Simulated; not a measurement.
## Single-point calculation of Yb2Mo2O7 (part 1 of 2)

Yb2Mo2O7 (I4₁/amd, 22 atoms in the cell), computed with DFT PBE+U, scalar-relativistic, plane waves, PAW, Ueff = 6 eV on Yb f; Ueff = 4.4 eV on Mo d, spin-polarised.

Figures and captions count atoms from 1; the log counts them from 0 in places.

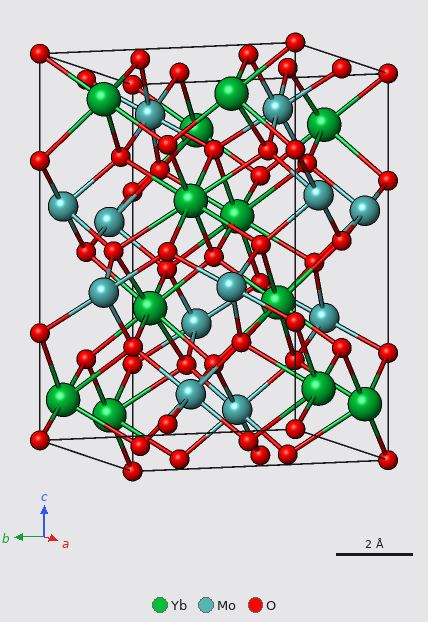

Fig. 1: The input geometry (ball-and-stick view of the cell 2 times as large as that of the calculation, set on its symmetry axes, seen at an oblique angle). An atom can appear more than once, as a periodic image.

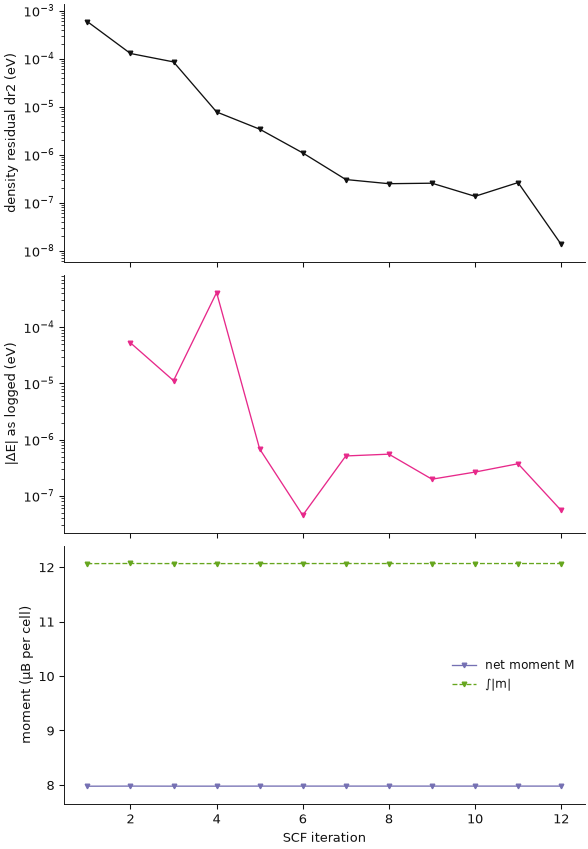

Fig. 2: Convergence of the self-consistent field: density residual dr2, size of the energy change and magnetic moment against the SCF iteration. The residual falls almost steadily, with no more than small rises. The net moment stays at 8.0 μB per cell.

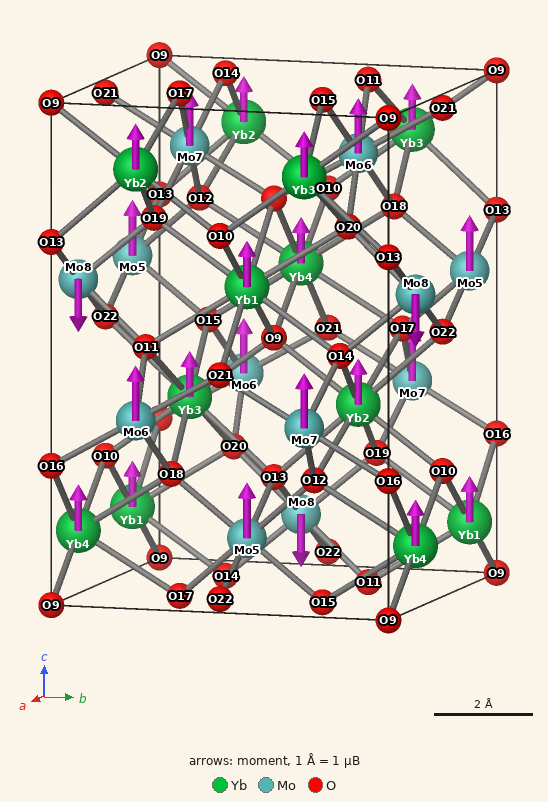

Fig. 3: Magnetic moments of the sites as pink arrows (ball-and-stick view of the cell 2 times as large as that of the calculation, set on its symmetry axes, seen slightly off an axis; atoms are numbered from 1 in the order of the input); small moments hardly show. The run is collinear, so the axis drawn is arbitrary. Site moments: Mo5 (1.15 μB); Mo6, Mo7 (1.14 μB); Mo8 (−1.10 μB); all 4 Yb atoms (0.95 μB). They are counted near the atoms and needn't add up to the moment of the cell.

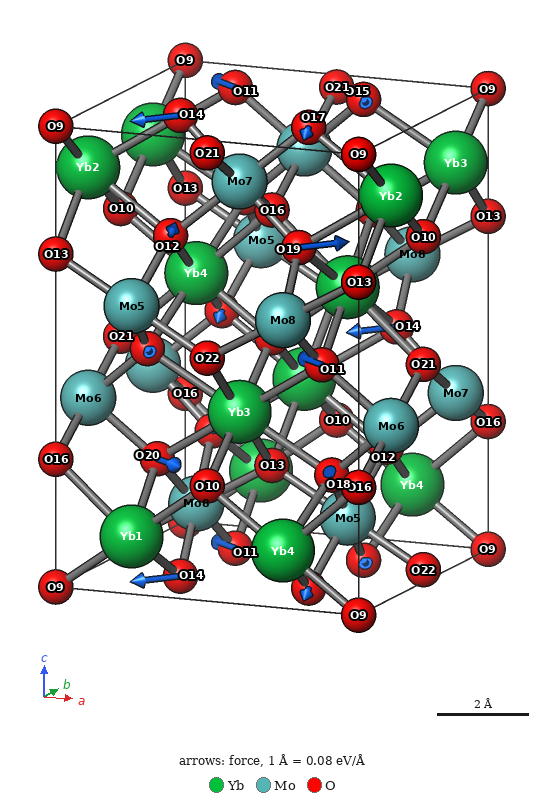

Fig. 4: Forces on the atoms as blue arrows (ball-and-stick view of the cell 2 times as large as that of the calculation, set on its symmetry axes, seen slightly off an axis; atoms are numbered from 1 in the order of the input). The largest act on O11, O14, O19, O20 (0.10 eV/Å); O12, O15, O17, O18 (0.03 eV/Å). The geometry is not a stationary point of this energy.

The input and output of the run follow.

**Input file**
```yaml
crystal:
  lattice:
    - [0.0, 5.1926818371, 5.123014446]
    - [5.123014446, 0.0, 5.123014446]
    - [5.123014446, 5.1926818371, 0.0]
  atoms:
    - { symbol: Yb, position: [0.125, 0.125, 0.125] }
    - { symbol: Yb, position: [0.625, 0.125, 0.125] }
    - { symbol: Yb, position: [0.125, 0.125, 0.625] }
    - { symbol: Yb, position: [0.125, 0.625, 0.125] }
    - { symbol: Mo, position: [0.625, 0.625, 0.625], spin: 1.0 }
    - { symbol: Mo, position: [0.125, 0.625, 0.625], spin: 1.0 }
    - { symbol: Mo, position: [0.625, 0.625, 0.125], spin: 1.0 }
    - { symbol: Mo, position: [0.625, 0.125, 0.625], spin: -1.0 }
    - { symbol: O, position: [0.0, 0.0, 0.0] }
    - { symbol: O, position: [0.25, 0.25, 0.25] }
    - { symbol: O, position: [0.28819955, 0.28819955, 0.71180045] }
    - { symbol: O, position: [0.53819955, 0.53819955, 0.96180045] }
    - { symbol: O, position: [0.7227476744, 0.2772523256, 0.7227476744] }
    - { symbol: O, position: [0.71180045, 0.28819955, 0.28819955] }
    - { symbol: O, position: [0.28819955, 0.71180045, 0.71180045] }
    - { symbol: O, position: [0.2772523256, 0.7227476744, 0.2772523256] }
    - { symbol: O, position: [0.71180045, 0.71180045, 0.28819955] }
    - { symbol: O, position: [0.96180045, 0.53819955, 0.53819955] }
    - { symbol: O, position: [0.53819955, 0.96180045, 0.96180045] }
    - { symbol: O, position: [0.96180045, 0.96180045, 0.53819955] }
    - { symbol: O, position: [0.9727476744, 0.5272523256, 0.9727476744] }
    - { symbol: O, position: [0.5272523256, 0.9727476744, 0.5272523256] }
basis:
  ecutwfc: 420
  ecutrho_ratio: 4
kpoints:
  mp_grid: { grid: [4, 4, 4] }
hamiltonian:
  xc: pbe
  hubbard:
    sites:
      - { species: Yb, l: f, u_eff: 6.0 }
      - { species: Mo, l: d, u_eff: 4.4 }
scf:
  occupations: { method: gaussian, width: 0.05 }
  lower_state_search: "off"
output:
  forces: true
  stress: true
  eigenvalues: true
  populations: true
  hubbard: { sites: [{ species: Yb, l: f }, { species: Mo, l: d }] }
magnetization:
  spin_polarized: true
checkpoint:
  read: start.run
  write: ck
  compress: false
  write_wavefunctions: false
  write_every: 100000
```

Command:
```bash
dft run input.yaml --threads 8 --pin off --max-ram 22528MiB --backend cpu --events-out ev --progress --plain --runs-dir out
```

**Log**
```
Yb: projections on atomic orbitals take those of the free atom [Kr 4d10] 4f14 5s2 5p6 5d0 6s2, of charge +0.00 (hamiltonian.pseudopotentials.projection_atoms); the dataset's partial waves leave at most 1.5e-4 of an orbital's norm unspanned inside its sphere
Mo: projections on atomic orbitals take those of the free atom [Ar 3d10] 4s2 4p6 4d5 5s1, of charge +0.00 (hamiltonian.pseudopotentials.projection_atoms); the dataset's partial waves leave at most 6.0e-6 of an orbital's norm unspanned inside its sphere
O: projections on atomic orbitals take those of the free atom [He] 2s2 2p4, of charge +0.00 (hamiltonian.pseudopotentials.projection_atoms); the dataset's partial waves leave at most 1.9e-8 of an orbital's norm unspanned inside its sphere
Engine: dft, x86_64-unknown-linux-gnu
Pseudopotentials: kind: paw
Pseudopotential: Yb, paw, valence charge 24, recommended cutoff 420 eV (normal), Yb.paw
Pseudopotential: Mo, paw, valence charge 14, recommended cutoff 420 eV (normal), Mo.paw
Pseudopotential: O, paw, valence charge 6, recommended cutoff 420 eV (normal), O.paw
Functional definition: PBE
  parameter kappa = 0.804
  parameter beta = 0.06672455060314922
  exchange = pbe_x(kappa = kappa, mu = beta*pi^2/3)
  correlation = pbe_c(beta = beta)
Crystal: 22 atoms, lattice volume = 272.567 Å³
Basis set: ecut = 420 eV, 5281 PW (Γ), exchange–correlation on 100×100×100 points (8 copies of the dense FFT grid, shifted against one another)
Bands: 144, of which v1, the nominal top of the filled ones, is band 118 counted from 1 (117 counted from 0)
Symmetry: 4 space group operations
Space group: C2/m (ITA 12), of the structure as read, at distance tolerance 6.5e-5 Å
Magnetic group: BNS 12.58 (UNI 65), of the structure as read, at distance tolerance 6.5e-5 Å
k-points: 24 of 64
Non-local potential: Yb, projectors of the file, l = 0: 3, l = 1: 2, l = 2: 2, l = 3: 3
Non-local potential: Mo, projectors of the file, l = 0: 3, l = 1: 2, l = 2: 2, l = 3: 1
Non-local potential: O, projectors of the file, l = 0: 2, l = 1: 2, l = 2: 1
PAW form: soft (Blöchl's): semilocal exchange-correlation on the pseudo side does not see the compensation charge
PAW one-centre angular grid: Yb, 590 points (default); XC on 64 Gauss nodes
PAW one-centre angular grid: Mo, 590 points (default); XC on 64 Gauss nodes
PAW one-centre angular grid: O, 110 points (default); XC on 64 Gauss nodes
Initial density: read from a saved state, or passed on in memory by an earlier SCF of this step, an earlier step, the calling program or the single point that the run made first
Stability of the state it starts from, as read at its close in the collinear treatment: not read negative (Ritz values of 1 − χ₀K, real part plus size of imaginary part, from 0.058 to 0.19, by its mixing steps under the symmetry group of the SCF that read it); its run was given moments
Starting moments: Σ|m| = 4 μB on 4 of 22 sites; this step starts from the density that it was given
Initial wavefunctions: pseudopotential atomic-orbital guess
Functional: x = pbe(κ = 0.804, μ = 0.2195149727645171), c = pbe(β = 0.06672455060314922)
iter 1 solved again at ethr=4.42e-7 eV; its pass at ethr=3.10e-3 eV (dr2=1.04e-3 eV) is discarded
SCF iter   1: F=—  HF=-82947.319109 eV  |F-HF|=—  |Δ(HF+E_count)|=         —  Δρ=3.54e-4 (↑2.15e-4 ↓3.54e-4)  dr2=5.90e-4  dr2_m=1.08e-4  M=7.976 μB ∫|m|=12.063 μB  β_m=0.30  ethr=4.42e-7  ⟨swp⟩=4.0  Hψ=53865  notcnv=0
preconditioner: auto → Resta (q_TF=auto, 2.664 Å⁻¹)  ε∞=6.8  [insulator: Δε(μ)=0.172 eV  Ē_g=13.051 eV  σ=0.050 eV  W_gap=0.77  n_scr=80 (ndim 8)  ℏωp=31.5 eV  f_vac=0.050  D(μ)=1.00/eV (n_scr^D=0)  ε∞_Penn≈6.8]
spin=Collinear: Resta preconditioning applied to the charge; magnetization (m = ρ↑ − ρ↓) channel mixes plain (no charge-response kernel on spin).
SCF iter   2: F=—  HF=-82947.319056 eV  |F-HF|=—  |Δ(HF+E_count)|=   5.27e-5  Δρ=1.51e-4 (↑1.25e-4 ↓1.51e-4)  dr2=1.28e-4  dr2_m=3.17e-5  M=7.978 μB ∫|m|=12.066 μB  β_m=0.39  ethr=2.50e-7  ⟨swp⟩=2.0  Hψ=8915  notcnv=0
SCF iter   3: F=—  HF=-82947.319067 eV  |F-HF|=—  |Δ(HF+E_count)|=   1.12e-5  Δρ=1.38e-4 (↑6.99e-5 ↓1.38e-4)  dr2=8.55e-5  dr2_m=1.64e-5  M=7.977 μB ∫|m|=12.064 μB  β_m=0.44  ethr=5.43e-8  ⟨swp⟩=2.0  Hψ=10330  notcnv=0
SCF iter   4: F=—  HF=-82947.318654 eV  |F-HF|=—  |Δ(HF+E_count)|=   4.13e-4  Δρ=3.22e-5 (↑2.31e-5 ↓3.22e-5)  dr2=7.76e-6  dr2_m=5.20e-7  M=7.977 μB ∫|m|=12.064 μB  β_m=0.48  ethr=3.62e-8  ⟨swp⟩=2.0  Hψ=12391  notcnv=0
SCF iter   5: F=—  HF=-82947.318654 eV  |F-HF|=—  |Δ(HF+E_count)|=   6.83e-7  Δρ=2.18e-5 (↑1.61e-5 ↓2.18e-5)  dr2=3.40e-6  dr2_m=1.73e-7  M=7.978 μB ∫|m|=12.064 μB  β_m=0.48  ethr=3.29e-9  ⟨swp⟩=2.1  Hψ=12632  notcnv=0
SCF iter   6: F=—  HF=-82947.318654 eV  |F-HF|=—  |Δ(HF+E_count)|=   4.52e-8  Δρ=1.35e-5 (↑1.21e-5 ↓1.35e-5)  dr2=1.09e-6  dr2_m=6.98e-8  M=7.978 μB ∫|m|=12.065 μB  β_m=0.62  ethr=1.44e-9  ⟨swp⟩=2.0  Hψ=11677  notcnv=0
SCF iter   7: F=—  HF=-82947.318654 eV  |F-HF|=—  |Δ(HF+E_count)|=   5.13e-7  Δρ=7.72e-6 (↑7.72e-6 ↓6.55e-6)  dr2=3.04e-7  dr2_m=4.26e-8  M=7.978 μB ∫|m|=12.065 μB  β_m=0.80  ethr=4.61e-10  ⟨swp⟩=2.0  Hψ=11811  notcnv=0
SCF iter   8: F=—  HF=-82947.318655 eV  |F-HF|=—  |Δ(HF+E_count)|=   5.52e-7  Δρ=8.00e-6 (↑5.51e-6 ↓8.00e-6)  dr2=2.49e-7  dr2_m=4.56e-8  M=7.978 μB ∫|m|=12.065 μB  β_m=0.83  ethr=4.24e-11  ⟨swp⟩=6.8  Hψ=32888  notcnv=0
SCF iter   9: F=—  HF=-82947.318655 eV  |F-HF|=—  |Δ(HF+E_count)|=   1.98e-7  Δρ=7.99e-6 (↑5.13e-6 ↓7.99e-6)  dr2=2.55e-7  dr2_m=4.14e-8  M=7.978 μB ∫|m|=12.065 μB  β_m=0.81  ethr=1.05e-10  ⟨swp⟩=3.0  Hψ=13564  notcnv=0
SCF iter  10: F=—  HF=-82947.318655 eV  |F-HF|=—  |Δ(HF+E_count)|=   2.65e-7  Δρ=5.06e-6 (↑4.91e-6 ↓5.06e-6)  dr2=1.36e-7  dr2_m=1.81e-8  M=7.978 μB ∫|m|=12.065 μB  β_m=0.86  ethr=1.05e-10  ⟨swp⟩=2.0  Hψ=12393  notcnv=0
SCF iter  11: F=—  HF=-82947.318656 eV  |F-HF|=—  |Δ(HF+E_count)|=   3.73e-7  Δρ=7.36e-6 (↑3.76e-6 ↓7.36e-6)  dr2=2.63e-7  dr2_m=2.01e-8  M=7.978 μB ∫|m|=12.065 μB  β_m=0.74  ethr=4.24e-11  ⟨swp⟩=5.7  Hψ=30866  notcnv=0
SCF iter  12: F=-82947.318656 eV  HF=-82947.318656 eV  |F-HF|=3.38e-9  |Δ(HF+E_count)|=   5.51e-8  Δρ=1.32e-6 (↑1.22e-6 ↓1.32e-6)  dr2=1.36e-8  dr2_m=1.24e-9  M=7.978 μB ∫|m|=12.065 μB  ethr=4.24e-11  ⟨swp⟩=3.7  Hψ=30820  notcnv=0
SCF 1 converged in 12 iterations: F = -82947.318656 eV  dr2 = 1.36e-8
  greatest PAW one-centre occupation: 0.998 electrons in one spin orbital (limit 2), on the Mo atom at site 4 (counted from 0), in its partial waves of l = 0
WARN: this result may not be the lowest state: it starts from a saved state, and a run that led to that state saw a lower one. See that run's warnings
SCF converged after 12 iterations
Magnetization: 7.9778 μB (121.9889 up, 114.0111 down)
Absolute magnetization: 12.0806 μB (∫|ρ↑−ρ↓|, with the PAW one-centre terms)
Spin contamination: 2.0228 ħ² per cell (⟨S²⟩ above its minimum at these occupations)
Per-site moments (μB) at R_I (Å): [(0.9544599778568739, 0.9192279213619908), (0.9486653391223366, 0.9192279213619907), (0.9486653391223363, 0.9192279213619908), (0.9546190304918366, 0.9192279213619907), (1.151642371656872, 0.8369316401421711), (1.1396426826322725, 0.836931640142171), (1.1396426826322719, 0.836931640142171), (-1.097758643244609, 0.8369316401421716), (0.027840227931565754, 0.9192279213619908), (0.02784022793156596, 0.9192279213619907), (0.00715313653381324, 0.836931640142171), (0.004074623388679313, 0.8369316401421711), (0.00864999632392335, 0.8564894057169103), (0.007153136533813226, 0.836931640142171), (0.00407462338867915, 0.8369316401421714), (0.044895489111595695, 0.8564894057169106), (0.004074623388679116, 0.8369316401421711), (0.00407462338867918, 0.8369316401421711), (0.007153136533813231, 0.8369316401421716), (0.0071531365338129965, 0.8369316401421716), (0.0448954891115959, 0.8564894057169106), (0.008649996323923461, 0.8564894057169103)]
Free energy (F): -82947.318656 eV
Harris-Foulkes:  -82947.318656 eV  (|F-HF|=3.38e-9)
Internal energy: -82947.317457 eV  (E = F + TS)
E sigma→0 (E₀):  -82947.318057 eV
Entropy (-TS):   -0.001198 eV (-0.054 meV/atom)
Fermi energy:    13.071315 eV
--- Per-component energies (eV) ---
  E_band       = -493.520207
  E_kinetic    = 5693.611253
  E_local      = -31298.850383  (includes V_loc(G=0)·N_el)
  E_nonlocal   = 3234.545214
  E_hartree    = 12775.138523
  E_xc         = -2453.859059
  E_vxc        = -3091.129573  (∫ρ·V_xc dr)
  E_hubbard    = 14.455417  (on-site DFT+U / exact-exchange correction)
  E_vhub       = -163.300990  (the Hubbard potential's part of the band-sum identity)
  E_paw        = -44315.938071  (= ΣΔE_a)
  E_vpaw       = -418.717734  (= ΣTr[D̂ρ^β])
  E_aug_tail   = 0.035168  (compensation charges beyond the density's cutoff)
  E_ewald      = -26596.455521
  E_smearing   = -0.001198  (= −TS)
  E_closure    = 0.000000  (closes the sum)
  Σ components = -82947.318656   (vs F -82947.318656, Δ=0.00e0)
--- Forces (eV/Å), atoms counted from 1 ---
  atom   1  Yb    -0.00000000     0.00000000    -0.00000000
  atom   2  Yb     0.00000000     0.00000000     0.00000000
  atom   3  Yb     0.00000000     0.00000000     0.00000000
  atom   4  Yb     0.00000000     0.00000000     0.00000000
  atom   5  Mo     0.00000000     0.00000000     0.00000000
  atom   6  Mo     0.00000000    -0.00000000     0.00000000
  atom   7  Mo     0.00000000    -0.00000000     0.00000000
  atom   8  Mo    -0.00000000     0.00000000    -0.00000000
  atom   9  O     -0.00466304     0.00110238    -0.00466304
  atom  10  O      0.00466304    -0.00110238     0.00466304
  atom  11  O     -0.00530550    -0.00390387    -0.09522009
  atom  12  O      0.01773829     0.02002052    -0.01856678
  atom  13  O     -0.00632679     0.01384953    -0.00632679
  atom  14  O     -0.09522009    -0.00390387    -0.00530550
  atom  15  O      0.01856678    -0.02002052    -0.01773829
  atom  16  O     -0.00722906    -0.00755195    -0.00722906
  atom  17  O     -0.01773829    -0.02002052     0.01856678
  atom  18  O     -0.01856678     0.02002052     0.01773829
  atom  19  O      0.09522009     0.00390387     0.00530550
  atom  20  O      0.00530550     0.00390387     0.09522009
  atom  21  O      0.00722906     0.00755195     0.00722906
  atom  22  O      0.00632679    -0.01384953     0.00632679
  max |Σ_I F_I| component: 2.43e-17 eV/Å
--- Stress (GPa, compression-positive) ---
       -0.106429       0.031633      -0.212619
        0.031591      -0.052622       0.031591
       -0.212619       0.031633      -0.106429
  P = ⅓ Tr σ = -0.0885 GPa (-0.885 kbar)
--- Band table (eV; the first three rows and the last of 48) ---
```

The PBE+U single point behind this (22 atoms in its input) took 17 s on 8 threads of AMD EPYC 9R45 (Zen 5), with a peak memory of 3.1 GiB. The host was shared with other jobs. The program was a development build.
